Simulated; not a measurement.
Single-point calculation of C$_{2}$H$_{9}$AlSi (charge +1)

The run: single-point calculation of C$_{2}$H$_{9}$AlSi, charge +1, multiplicity 2. Method and program: SVWN5/cc-pVDZ, UKS.

The geometry is that of the parent species in another charge or spin state. The geometry comes from this level: PBE0-D4/def2-TZVP.

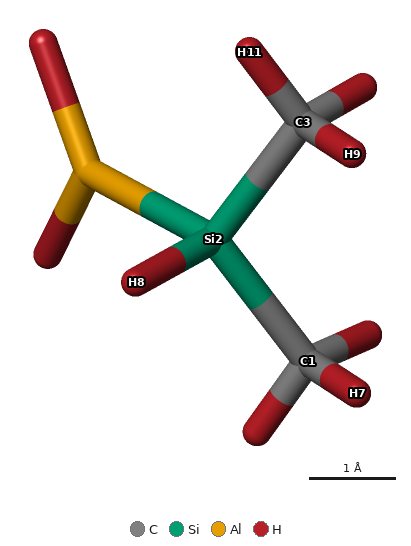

The structure (stick view, seen at a tilt; atoms are numbered from 1 in the order of the input). Sticks mark near contacts. Bond lengths as drawn: Al–H 1.59 Å, Al–Si 2.46 Å, C–H 1.09 Å, C–Si 1.88 Å and H–Si 1.50 Å.

Input file:
```yaml
crystal:
  periodic: [false, false, false]
  atoms:
    - {symbol: C, position_ang: [-0.866600, 1.411600, -0.714500]}
    - {symbol: Si, position_ang: [-0.138800, -0.288000, -0.351000]}
    - {symbol: C, position_ang: [1.742200, -0.215000, -0.436200]}
    - {symbol: Al, position_ang: [-0.964000, -1.250200, 1.760500]}
    - {symbol: H, position_ang: [-1.958500, 1.381800, -0.711700]}
    - {symbol: H, position_ang: [-0.550700, 2.142800, 0.033900]}
    - {symbol: H, position_ang: [-0.539400, 1.770100, -1.694100]}
    - {symbol: H, position_ang: [-0.602000, -1.216600, -1.435400]}
    - {symbol: H, position_ang: [2.070400, 0.143000, -1.415700]}
    - {symbol: H, position_ang: [2.144200, 0.462300, 0.321500]}
    - {symbol: H, position_ang: [2.182900, -1.200600, -0.270400]}
    - {symbol: H, position_ang: [-0.100900, -2.306700, 2.585400]}
    - {symbol: H, position_ang: [-2.398600, -0.869500, 2.342400]}
basis:
  gaussian:
    orbitals: cc-pVDZ
total_charge: 1
magnetization:
  spin_polarized: true
  initial_magnetization: 1
hamiltonian:
  xc: {name: SVWN5}
accuracy: high
output:
  orbitals: {seedname: orbitals}
```

Machine: 1 thread of Intel Xeon @ 2.50GHz (Skylake/Cascade Lake), 16 GiB of memory available, shared host.

Launch command:
```bash
dft run job.yaml --threads 1 --pin off --max-ram 2610MiB --events-out events.jsonl --progress --plain --runs-dir runs
```

The program's output:
```
Functional definition: SVWN5
  name "SVWN5"
  exchange = slater_x
  correlation = vwn5_c
2636 factors; integrals over basis functions are off by at most 3.8e-9 eV
mean field evaluation 1: about -16578.1694 eV, gradient 6.8e1 eV
mean field evaluation 2: about -16342.3940 eV, gradient 1.6e2 eV
mean field evaluation 4: about -16596.4507 eV, gradient 2.4e1 eV
mean field evaluation 8: about -16604.0225 eV, gradient 4.9e-1 eV
mean field evaluation 16: about -16604.0139 eV, gradient 1.2e-3 eV
mean field evaluation 32: about -16601.4245 eV, gradient 8.4e0 eV
mean field -16604.01394128 eV, -610.1862577372 hartree, gradient 4.9e-8 eV, S^2 0.751007; 3 other end points of the search recorded, 0 dependent functions left out
reference -16604.01394577 eV, -610.1862579022 hartree; 24, 23 occupied and 85, 86 virtual orbitals, 2636 factors
Total energy: -16604.01394577 eV, -610.1862579022 hartree
```

Summary:

- outcome: converged
- total energy: −610.186258 hartree
- basis functions: 109
- ⟨S²⟩: 0.751
- SCF solution under orbital rotations: stable
- HOMO (either spin): −12.23 eV
- LUMO (either spin): −11.54 eV
- wall time: 13 s
- peak memory: 0.44 GiB
